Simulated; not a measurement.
# Stack of 1T-SnS2 under Al2SSe, unshifted in a perpendicular field

What dipole does a perpendicular field induce in the stack of 1T-SnS2 under Al2SSe, unshifted, and does the gap follow? A positive field points along +c.

Calculated with an electronic-structure code; plane-wave DFT, PBE-D3(BJ), built-in PAW.

### Step 1. The structure

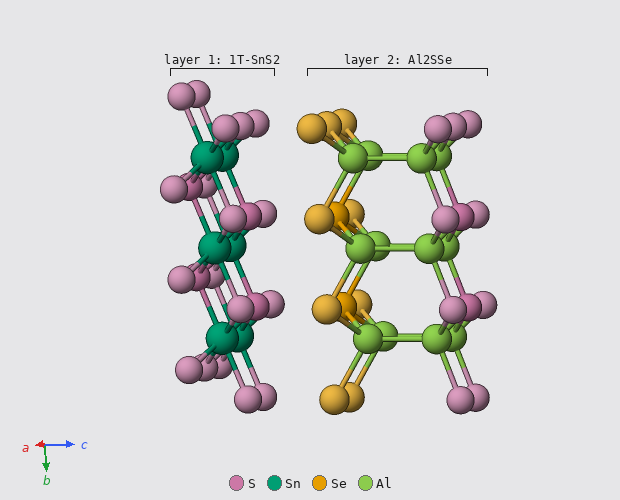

Start, viewed from the side, with the c axis across the page; sulfur pink, tin teal, selenium orange, aluminium green. 1×2×1 cells are drawn. Some periodic images of atoms are drawn too.

The cell holds 7 atoms: 3 S, 1 Sn, 1 Se and 2 Al. Cell: a = 3.695 Å, b = 3.695 Å, c = 49.616 Å, α = 90.0°, β = 90.0°, γ = 120.0°. Regions: layer 1: 1T-SnS2, 3 atoms (2 S and 1 Sn); layer 2: Al2SSe, 4 atoms (1 Se, 2 Al and 1 S). Vacuum lies along c.

As a file:

```cif
data_structure
_symmetry_space_group_name_H-M 'P 1'
_symmetry_Int_Tables_number 1
_cell_length_a 3.6947
_cell_length_b 3.6947
_cell_length_c 49.6160
_cell_angle_alpha 90.000
_cell_angle_beta 90.000
_cell_angle_gamma 120.000
_cell_volume 586.56
loop_
_atom_site_label
_atom_site_type_symbol
_atom_site_fract_x
_atom_site_fract_y
_atom_site_fract_z
_atom_site_occupancy
S1 S 0.66667 0.33333 0.40612 1
Sn2 Sn 0.00000 0.00000 0.42441 1
S3 S 0.33333 0.66667 0.44270 1
Se4 Se 0.33333 0.66667 0.50417 1
Al5 Al 0.00000 0.00000 0.52816 1
Al6 Al 0.00000 0.00000 0.57694 1
S7 S 0.33333 0.66667 0.59388 1
```

### Step 2. Relaxation

The starting cell is a guess, so the in-plane lattice and the atoms are relaxed first, with the slab cut off from its images along the normal.

Contents of input.yaml:

```yaml
crystal:
  lattice:
    - [3.6947, 0.0, 0.0]
    - [-1.84735, 3.1997040594, 0.0]
    - [0.0, 0.0, 49.6160418641]
  atoms:
    - { symbol: S, position: [0.6666666667, 0.3333333333, 0.4061186512] }
    - { symbol: Sn, position: [0.0, 0.0, 0.424410788] }
    - { symbol: S, position: [0.3333333333, 0.6666666667, 0.4427029247] }
    - { symbol: Se, position: [0.3333333333, 0.6666666667, 0.5041749786] }
    - { symbol: Al, position: [0.0, 0.0, 0.5281614931] }
    - { symbol: Al, position: [0.0, 0.0, 0.5769360408] }
    - { symbol: S, position: [0.3333333333, 0.6666666667, 0.5938813488] }
  periodic: [true, true, false]
kpoints:
  mp_grid: { grid: [12, 12, 1] }
hamiltonian:
  xc: pbe
  dispersion: d3bj
scf:
  occupations: { method: fermi_dirac, width: 0.05 }
  convergence: { dr2_threshold: 1.0e-09 }
relax:
  f_tol: 0.004
  max_steps: 90
  cell: {}
output:
  write_potential: true
  write_density: true
  volumetric_format: npy
```

Launch:

```bash
$ dft run input.yaml --threads 4 --pin off --max-ram 6144MiB --backend cpu --events-out ev --progress --plain --runs-dir out
```

Numbers of over 12 decimals in the logs are rounded to 6 here.

What it wrote:

```text
Warning: relax.cell: scf.convergence.dr2_threshold = 1e-9 eV is looser than the 1.87612497152e-10 eV advised for a relaxation that steers and ends on the stress (1e-10 eV for each atom of the cell: 7, times the square of relax.cell.stress_2d_tol = 0.05 N/m over 19.3 Å (the atoms' height at the walk's start and 5 Å past either face), 2.589e-2 GPa, over a crystal's default 0.05). What an SCF threshold leaves in a stress goes as its square root, and in the free energy as the threshold itself, and one threshold admits the most on a small cell: [figures from the program's tests cut] Set scf.convergence.dr2_threshold to 1.87612497152e-10 eV or tighter. [rest of the remark cut]
Engine: dft, aarch64-unknown-linux-gnu
Pseudopotentials: kind: paw
Pseudopotential: S, paw, valence charge 6, recommended cutoff 420 eV (normal), S.paw
Pseudopotential: Sn, paw, valence charge 14, recommended cutoff 420 eV (normal), Sn.paw
Pseudopotential: Se, paw, valence charge 16, recommended cutoff 420 eV (normal), Se.paw
Pseudopotential: Al, paw, valence charge 3, recommended cutoff 420 eV (normal), Al.paw
Functional definition: PBE
  parameter kappa = 0.804
  parameter beta = 0.066725
  exchange = pbe_x(kappa = kappa, mu = beta*pi^2/3)
  correlation = pbe_c(beta = beta)
Crystal: 7 atoms, lattice volume = 586.558 Å³
Basis set: ecut = 420 eV, 11517 PW (Γ), exchange–correlation on 50×50×720 points (8 copies of the dense FFT grid, shifted against one another)
Bands: 34, of which v1, the nominal top of the filled ones, is band 27 counted from 1 (26 counted from 0)
Symmetry: 6 space group operations
Space group: P3m1 (ITA 156), of the structure as read, at distance tolerance 8.4e-5 Å
k-points: 19 of 144 (time reversal used)
Non-local potential: S, projectors of the file, l = 0: 2, l = 1: 2, l = 2: 2
Non-local potential: Sn, projectors of the file, l = 0: 2, l = 1: 2, l = 2: 2, l = 3: 2
Non-local potential: Se, projectors of the file, l = 0: 2, l = 1: 2, l = 2: 3, l = 3: 1
Non-local potential: Al, projectors of the file, l = 0: 2, l = 1: 2, l = 2: 1
PAW form: soft (Blöchl's): semilocal exchange-correlation on the pseudo side does not see the compensation charge
PAW one-centre angular grid: S, 110 points (default); XC on 64 Gauss nodes
PAW one-centre angular grid: Sn, 590 points (default); XC on 64 Gauss nodes
PAW one-centre angular grid: Se, 590 points (default); XC on 64 Gauss nodes
PAW one-centre angular grid: Al, 110 points (default); XC on 64 Gauss nodes
Initial density: superposition of atomic densities (neutral atoms: chi_scale 0, normalization atom), corrected by the library's trained network
Initial wavefunctions: pseudopotential atomic-orbital guess
Functional: x = pbe(κ = 0.804, μ = 0.219515), c = pbe(β = 0.066725)
SCF iter   1: F=—  HF=-15276.519469 eV  |F-HF|=—  |Δ(HF+E_count)|=         —  Δρ=1.69e-3  dr2=5.62e-2  ethr=1.77e-3  ⟨swp⟩=20.7  Hψ=5696  notcnv=0  defer=3
preconditioner: auto → Resta (q_TF=auto, 1.833 Å⁻¹)  ε∞=1.8  [insulator: Δε(μ)=1.176 eV  Ē_g=9.723 eV  σ=0.050 eV  W_gap=1.00  n_scr=28 (ndim 8)  ℏωp=8.9 eV  f_vac=0.733  D(μ)=0.00/eV (n_scr^D=0)  ε∞_Penn≈1.8  vacuum switching on, ρ_ref=6.9e-3 e/Å³]
SCF iter   2: F=—  HF=-15276.508369 eV  |F-HF|=—  |Δ(HF+E_count)|=   1.11e-2  Δρ=9.86e-4  dr2=2.56e-2  ethr=1.04e-4  ⟨swp⟩=4.3  Hψ=1548  notcnv=0  defer=38
SCF iter   3: F=—  HF=-15276.505804 eV  |F-HF|=—  |Δ(HF+E_count)|=   2.56e-3  Δρ=4.74e-4  dr2=6.13e-3  ethr=4.74e-5  ⟨swp⟩=3.4  Hψ=1104  notcnv=0  defer=37
SCF iter   4: F=—  HF=-15276.505715 eV  |F-HF|=—  |Δ(HF+E_count)|=   8.83e-5  Δρ=2.57e-4  dr2=8.36e-4  ethr=1.14e-5  ⟨swp⟩=2.3  Hψ=1062  notcnv=0  defer=36
SCF iter   5: F=—  HF=-15276.505965 eV  |F-HF|=—  |Δ(HF+E_count)|=   2.50e-4  Δρ=1.08e-4  dr2=9.39e-5  ethr=1.55e-6  ⟨swp⟩=3.2  Hψ=1149  notcnv=0  defer=36
SCF iter   6: F=—  HF=-15276.506045 eV  |F-HF|=—  |Δ(HF+E_count)|=   8.00e-5  Δρ=5.04e-5  dr2=4.09e-5  ethr=1.74e-7  ⟨swp⟩=3.6  Hψ=1294  notcnv=0  defer=36
SCF iter   7: F=—  HF=-15276.506055 eV  |F-HF|=—  |Δ(HF+E_count)|=   9.77e-6  Δρ=1.38e-5  dr2=2.29e-6  ethr=7.57e-8  ⟨swp⟩=3.1  Hψ=1078  notcnv=0  defer=36
SCF iter   8: F=—  HF=-15276.506070 eV  |F-HF|=—  |Δ(HF+E_count)|=   1.52e-5  Δρ=5.35e-6  dr2=1.64e-7  ethr=4.25e-9  ⟨swp⟩=3.2  Hψ=1401  notcnv=0  defer=36
SCF iter   9: F=—  HF=-15276.506070 eV  |F-HF|=—  |Δ(HF+E_count)|=   3.30e-7  Δρ=1.94e-6  dr2=1.93e-8  ethr=3.04e-10  ⟨swp⟩=3.5  Hψ=1371  notcnv=0  defer=36
SCF iter  10: F=—  HF=-15276.506070 eV  |F-HF|=—  |Δ(HF+E_count)|=   8.06e-8  Δρ=4.37e-7  dr2=1.16e-9  ethr=3.58e-11  ⟨swp⟩=3.0  Hψ=1156  notcnv=0  defer=36
SCF iter  11: F=-15276.506070 eV  HF=-15276.506070 eV  |F-HF|=7.28e-11  |Δ(HF+E_count)|=   5.15e-9  Δρ=1.00e-7  dr2=8.85e-11  ethr=1.85e-12  ⟨swp⟩=12.4  Hψ=5056  notcnv=0
SCF 1 converged in 11 iterations: F = -15276.506070 eV  dr2 = 8.85e-11
  greatest PAW one-centre occupation: 1.000 electrons in one spin orbital (limit 2), on the Se atom at site 3 (counted from 0), in its partial waves of l = 2
relax step   1: F+E_penalty+E_count = -15276.50607031 eV  Δ(F+E_penalty+E_count) = +0.000e0 eV  max|allowed force component| = 6.107e0 eV/Å  Δτ_max = 0.0000 Å  P = +25.381 N/m  Ω = 586.558 Å³  fix = [c, alpha, beta]  reactions: c +0.000 N/m  (11 SCF iters, accepted)
Crystal: 7 atoms, lattice volume = 596.256 Å³
Basis set: ecut = 420 eV, 11685 PW (Γ), exchange–correlation on 50×50×720 points (8 copies of the dense FFT grid, shifted against one another)
Initial density: handed on by an earlier stage of this run
Initial wavefunctions: those handed on with the density
iter 1 solved again at ethr=3.48e-4 eV; its pass at ethr=3.10e-3 eV (dr2=1.88e-1 eV) is discarded
SCF iter   1: F=—  HF=-15278.473680 eV  |F-HF|=—  |Δ(HF+E_count)|=         —  Δρ=3.86e-3  dr2=1.86e-1  ethr=3.48e-4  ⟨swp⟩=3.7  Hψ=5140  notcnv=0  defer=2
preconditioner: auto → Resta (q_TF=auto, 1.828 Å⁻¹)  ε∞=1.9  [insulator: Δε(μ)=0.902 eV  Ē_g=9.549 eV  σ=0.050 eV  W_gap=1.00  n_scr=28 (ndim 8)  ℏωp=8.9 eV  f_vac=0.731  D(μ)=0.00/eV (n_scr^D=0)  ε∞_Penn≈1.9  vacuum switching on, ρ_ref=6.6e-3 e/Å³]
SCF iter   2: F=—  HF=-15278.443729 eV  |F-HF|=—  |Δ(HF+E_count)|=   3.00e-2  Δρ=1.86e-3  dr2=7.49e-2  ethr=3.44e-4  ⟨swp⟩=5.3  Hψ=1617  notcnv=0  defer=18
SCF iter   3: F=—  HF=-15278.437849 eV  |F-HF|=—  |Δ(HF+E_count)|=   5.88e-3  Δρ=1.19e-3  dr2=2.74e-2  ethr=1.39e-4  ⟨swp⟩=4.2  Hψ=1116  notcnv=0  defer=29
SCF iter   4: F=—  HF=-15278.435304 eV  |F-HF|=—  |Δ(HF+E_count)|=   2.55e-3  Δρ=6.92e-4  dr2=4.13e-3  ethr=5.08e-5  ⟨swp⟩=1.9  Hψ=804  notcnv=0  defer=29
[...]
relax step   6: F+E_penalty+E_count = -15280.33260678 eV  Δ(F+E_penalty+E_count) = -1.815e-1 eV  max|allowed force component| = 2.129e-1 eV/Å  Δτ_max = 0.1970 Å  P = -0.995 N/m  Ω = 581.560 Å³  energy of the carried Pulay correction = +4.691e-4 eV  fix = [c, alpha, beta]  reactions: c -0.000 N/m  (11 SCF iters, accepted)
relax step   7: F+E_penalty+E_count = -15280.43401554 eV  Δ(F+E_penalty+E_count) = -1.014e-1 eV  max|allowed force component| = 9.298e-2 eV/Å  Δτ_max = 0.2000 Å  P = +0.075 N/m  Ω = 572.558 Å³  energy of the carried Pulay correction = +1.324e-3 eV  fix = [c, alpha, beta]  reactions: c +0.000 N/m  (13 SCF iters, accepted)
relax step   8: F+E_penalty+E_count = -15280.45379148 eV  Δ(F+E_penalty+E_count) = -1.978e-2 eV  max|allowed force component| = 2.050e-2 eV/Å  Δτ_max = 0.1612 Å  P = +0.057 N/m  Ω = 571.654 Å³  energy of the carried Pulay correction = +1.411e-3 eV  fix = [c, alpha, beta]  reactions: c +0.000 N/m  (11 SCF iters, accepted)
relax step   9: F+E_penalty+E_count = -15280.45394297 eV  Δ(F+E_penalty+E_count) = -1.515e-4 eV  max|allowed force component| = 1.115e-2 eV/Å  Δτ_max = 0.0133 Å  P = +0.050 N/m  Ω = 571.998 Å³  energy of the carried Pulay correction = +1.378e-3 eV  fix = [c, alpha, beta]  reactions: c +0.000 N/m  (9 SCF iters, accepted)
relax step  10: F+E_penalty+E_count = -15280.45397553 eV  Δ(F+E_penalty+E_count) = -3.257e-5 eV  max|allowed force component| = 2.510e-3 eV/Å  Δτ_max = 0.0065 Å  P = -0.013 N/m  Ω = 572.130 Å³  energy of the carried Pulay correction = +1.365e-3 eV  fix = [c, alpha, beta]  reactions: c -0.000 N/m  (9 SCF iters, accepted)
relax step  11: F+E_penalty+E_count = -15280.45327578 eV  Δ(F+E_penalty+E_count) = +6.998e-4 eV  max|allowed force component| = 2.236e-3 eV/Å  Δτ_max = 0.0000 Å  P = -0.052 N/m  Ω = 572.130 Å³  fix = [c, alpha, beta]  reactions: c -0.000 N/m  stress off target by 5.20e-2 N/m on what of the cell is left free  SCF on the basis re-selected at this cell (its energy is not comparable with the rows above)  (5 SCF iters)
relax step  12: F+E_penalty+E_count = -15280.45330446 eV  Δ(F+E_penalty+E_count) = -2.869e-5 eV  max|allowed force component| = 1.891e-3 eV/Å  Δτ_max = 0.0023 Å  P = +0.000 N/m  Ω = 571.826 Å³  energy of the carried Pulay correction = +1.631e-5 eV  fix = [c, alpha, beta]  reactions: c +0.000 N/m  (8 SCF iters, accepted)
iter 1 solved again at ethr=3.91e-7 eV; its pass at ethr=3.10e-3 eV (dr2=2.11e-4 eV) is discarded
SCF iter   1: F=—  HF=-15280.453347 eV  |F-HF|=—  |Δ(HF+E_count)|=         —  Δρ=1.06e-6  dr2=5.32e-9  ethr=3.91e-7  ⟨swp⟩=5.5  Hψ=7692  notcnv=0
eigensolver tolerance schedule: the retry pair's looser diagonalisation over-reported the residual by 39648.15 of it (diagonalisation noise at an unbounded share of the residual, at the tolerance the schedule requests for it); recorded, not acted on — ethr = c·dr2/N_el stays at c = 1.0e-1
SCF iter   2: F=—  HF=-15280.453287 eV  |F-HF|=—  |Δ(HF+E_count)|=   5.93e-5  Δρ=6.57e-7  dr2=5.33e-9  ethr=9.86e-12  ⟨swp⟩=6.9  Hψ=2748  notcnv=0
SCF iter   3: F=-15280.453287 eV  HF=-15280.453287 eV  |F-HF|=2.76e-10  |Δ(HF+E_count)|=  8.11e-10  Δρ=4.02e-7  dr2=8.43e-10  ethr=1.85e-12  ⟨swp⟩=16.9  Hψ=5905  notcnv=0
SCF 13 converged in 3 iterations: F = -15280.453287 eV  dr2 = 8.43e-10
relax step  13: F+E_penalty+E_count = -15280.45328736 eV  Δ(F+E_penalty+E_count) = +1.710e-5 eV  max|allowed force component| = 1.887e-3 eV/Å  Δτ_max = 0.0000 Å  P = +0.000 N/m  Ω = 571.826 Å³  fix = [c, alpha, beta]  reactions: c +0.000 N/m  stress off target by 4.76e-4 N/m on what of the cell is left free  SCF on the basis re-selected at this cell (its energy is not comparable with the rows above)  (3 SCF iters)
basis re-selected at this cell: Δ(F+E_penalty+E_count) = +1.710e-5 eV, ΔP = +0.000 N/m vs the last step (what re-selecting the basis moved, of the pressure what is left beyond the Pulay correction that the steps carried, after the strain that the cell walked since its last selection, with what the two solves' SCF thresholds leave and, on support functions, any second-order correction that the steps lacked; it is no m [...]
WARN: The output density's exchange-correlation potential varies sharply where the density is thin. Do not read a vacuum level from v_tot or v_xc, or from such a field of the output density. On a cell that repeats whose density bears no net charge and no dipole along the vacuum's axis use v_es (v_loc + v_h of the components); under efield.dipole_correction with no amplitude use v_es + v_field, which holds any externa [...]
SCF converged after 3 iterations
Free energy (F): -15280.453287 eV
Harris-Foulkes:  -15280.453287 eV  (|F-HF|=2.76e-10)
Internal energy: -15280.453243 eV  (E = F + TS)
E sigma→0 (E₀):  -15280.453265 eV
Entropy (-TS):   -0.000045 eV (-0.006 meV/atom)
Fermi energy:    -5.551133 eV
--- Per-component energies (eV) ---
  E_band       = -1181.420274
  E_kinetic    = 671.610083
  E_local      = -189545.912486  (includes V_loc(G=0)·N_el)
  E_nonlocal   = -519.865190
  E_hartree    = 94446.083570
  E_xc         = -855.215155
  E_vxc        = -511.775537  (∫ρ·V_xc dr)
  E_paw        = -8789.287080  (= ΣΔE_a)
  E_vpaw       = -167.640878  (= ΣTr[D̂ρ^β])
  E_aug_tail   = -0.000586  (compensation charges beyond the density's cutoff)
  E_ewald      = 89313.859213
  E_disp       = -1.725610  (pairwise vdW)
  E_smearing   = -0.000045  (= −TS)
  E_closure    = -0.000000  (closes the sum)
  Σ components = -15280.453287   (vs F -15280.453287, Δ=0.00e0)
--- Forces (eV/Å), atoms counted from 1 ---
  atom   1  S      0.00000000    -0.00000000    -0.00094037
  atom   2  Sn    -0.00000000     0.00000000    -0.00011499
  atom   3  S      0.00000000     0.00000000     0.00063323
  atom   4  Se     0.00000000     0.00000000     0.00174220
  atom   5  Al     0.00000000    -0.00000000    -0.00188720
  atom   6  Al     0.00000000    -0.00000000     0.00064999
  atom   7  S      0.00000000     0.00000000    -0.00008232
  max |Σ_I F_I| component: 5.39e-7 eV/Å
--- 2D stress c σ (N/m, compression-positive) ---
        0.000476      -0.000000       0.000000
       -0.000000       0.000476       0.000000
        0.000000       0.000000       0.000000
  P = ½ c Tr σ = 0.0005 N/m
--- Band table (eV; the first three rows and the last of 19) ---
  k-point 0: bands = [... 23 lower, -6.8437, -6.3141, -6.3141, -6.1983, -4.2439, -2.8747, -2.8154, -1.9061, ... 3 higher]
  k-point 1: bands = [... 23 lower, -6.8446, -6.7798, -6.4244, -6.1061, -3.9568, -2.4785, -2.4429, -1.5348, ... 3 higher]
  k-point 2: bands = [... 23 lower, -7.4966, -6.7759, -6.6915, -6.0230, -3.7667, -2.1679, -2.0327, -1.7109, ... 3 higher]
  k-point 18: bands = [... 23 lower, -7.7776, -7.4611, -7.2265, -6.8554, -4.1344, -3.9392, -1.6835, -1.4671, ... 3 higher]
  the weakly bound empty levels are not read free of the cell's end (no_gap_told)
--- Relaxed structure (11 steps of the walk, 11 accepted, 2 SCFs on fresh bases) ---
  F+E_penalty+E_count = -15280.45328736 eV   max|allowed force component| = 1.887e-3 eV/Å   (the final SCF, on the basis selected at the relaxed cell)
  cell:  # Å, volume = 571.8258 Å³
    - [3.648006, 0, 0]
    - [-1.824003, 3.159266, 0]
    - [0, 0, 49.6160418641]
  atoms:
    - { symbol: S, position: [0.666667, 0.333333, 0.378721] }
    - { symbol: Sn, position: [-1.0284447860909702e-17, -1.3216940769962246e-17, 0.408745] }
    - { symbol: S, position: [0.333333, 0.666667, 0.438770] }
    - { symbol: Se, position: [0.333333, 0.666667, 0.513138] }
    - { symbol: Al, position: [1.466226032877966e-17, -1.3216940769962576e-17, 0.537594] }
    - { symbol: Al, position: [1.7645452071473595e-17, -1.3216940769962577e-17, 0.589370] }
    - { symbol: S, position: [0.333333, 0.666667, 0.610049] }
```

Run time: 2.9 min. Hardware: 4 threads of Arm Neoverse V1, shared host; peak memory 1.1 GiB.

The steps of the relaxation:

```tsv
step	energy less that of the first step (eV)	largest force component (eV/Å)	volume (Å³)
1	0.0000	6.1074	586.56
2	-1.9291	3.8428	596.26
3	-2.8443	2.2469	598.45
4	-3.3214	1.1073	597.47
5	-3.6450	0.6063	591.65
6	-3.8265	0.2129	581.56
7	-3.9279	0.0930	572.56
8	-3.9477	0.0205	571.65
9	-3.9479	0.0112	572.00
10	-3.9479	0.0025	572.13
11*	-3.9472	0.0022	572.13
12	-3.9472	0.0019	571.83
13*	-3.9472	0.0019	571.83
```

Relaxation steps marked * repeat the geometry before them on a plane-wave basis chosen anew for their cell, so energy and pressure can jump there.

The run keeps the 6 symmetry operations that it works with, so distortions that break them were not tested.

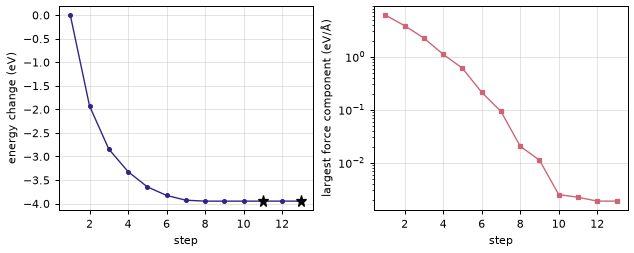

Energy and largest force along the relaxation. Stars mark steps on a basis chosen anew.

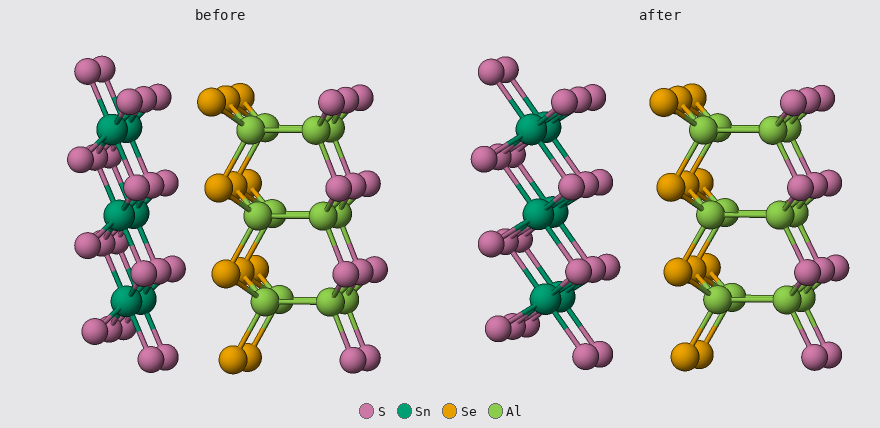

Before and after, at one scale.

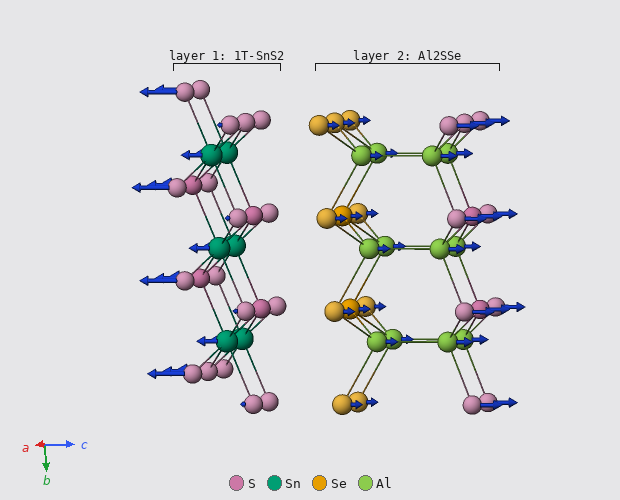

Displacements in the relaxation, scaled, measured against the changing cell; the longest in the cell stands for 1.36 Å. 1×2×1 cells are drawn. Some periodic images of atoms are drawn too.

```tsv
cell as run	before	after	change
a (Å)	3.695	3.648	-1.3 %
b (Å)	3.695	3.648	-1.3 %
```

The atoms that moved most (Å, along periodic axes as changes of fractional coordinates times the final cell, across vacuum about the mean position):

```tsv
atom	dx	dy	dz	length
S1	0.000	0.000	-1.359	1.359
S7	0.000	0.000	0.802	0.802
Sn2	0.000	0.000	-0.777	0.777
Al6	0.000	0.000	0.617	0.617
Al5	0.000	0.000	0.468	0.468
Se4	0.000	0.000	0.445	0.445
S3	0.000	0.000	-0.195	0.195
```

The lattice constant a goes from 3.695 to 3.648 Å.

(Continued in part 2 of 3.)

[Logs are printed without paths, hosts, clocks, repeated set-up lines and the standing remarks that a program may print on its own settings, such as how far it seeks lower states.]

[Hosts, paths, dates, database ids (printed as entryN), source tags and the programs' standing remarks are cut or masked in the printed files.]

[Maps of the electrostatic potential energy from the program leave out the sawtooth potential of an applied field or a dipole correction, so their vacuum need not be flat; planar profiles and work functions include it.]
